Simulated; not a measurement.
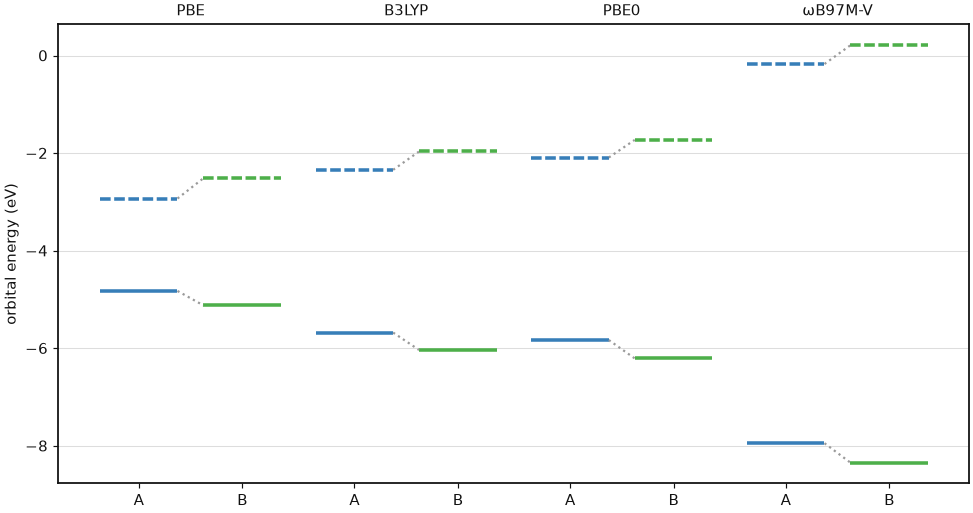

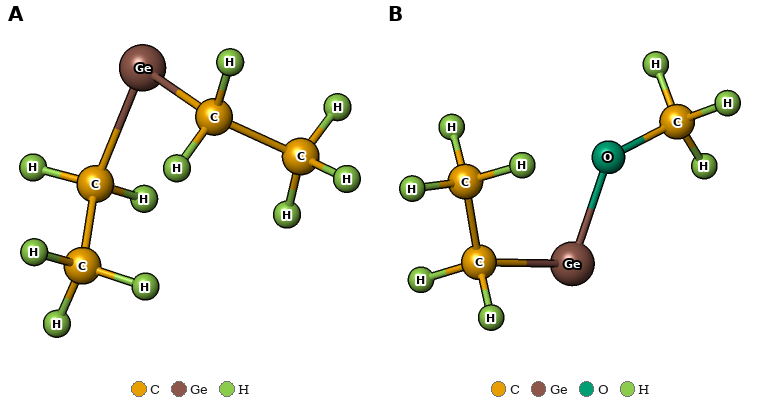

One change: A, C₄H₁₀Ge (SMILES C[CH2][Ge][CH2]C), becomes B, C₃H₈GeO (SMILES C[CH2][Ge][O]C). C₂H₅ on Ge is replaced by CH₃O (bound through O). HOMO (solid) and LUMO (dashed) computed in def2-TZVPP at PBE0-D4/def2-TZVP geometries, both minima by their frequencies, gas phase. Empty levels above zero depend strongly on the basis.

> What does the change do to HOMO and LUMO?

PBE: the HOMO falls by 0.30 eV, the LUMO rises by 0.42 eV, and the separation goes from 1.90 to 2.61 eV. B3LYP: the HOMO falls by 0.36 eV, the LUMO rises by 0.38 eV, and the separation goes from 3.34 to 4.07 eV. PBE0: the HOMO falls by 0.38 eV, the LUMO rises by 0.36 eV, and the separation goes from 3.74 to 4.48 eV. ωB97M-V: the HOMO falls by 0.40 eV, the LUMO rises by 0.38 eV, and the separation goes from 7.77 to 8.55 eV.

> Do the functionals agree on the effect?

They agree on the direction for both levels; the HOMO shift lies between −0.40 and −0.30 eV and the LUMO shift between 0.36 and 0.42 eV, while the separations themselves differ by up to 5.9 eV between functionals.

Caveats: one conformer of each flexible molecule.
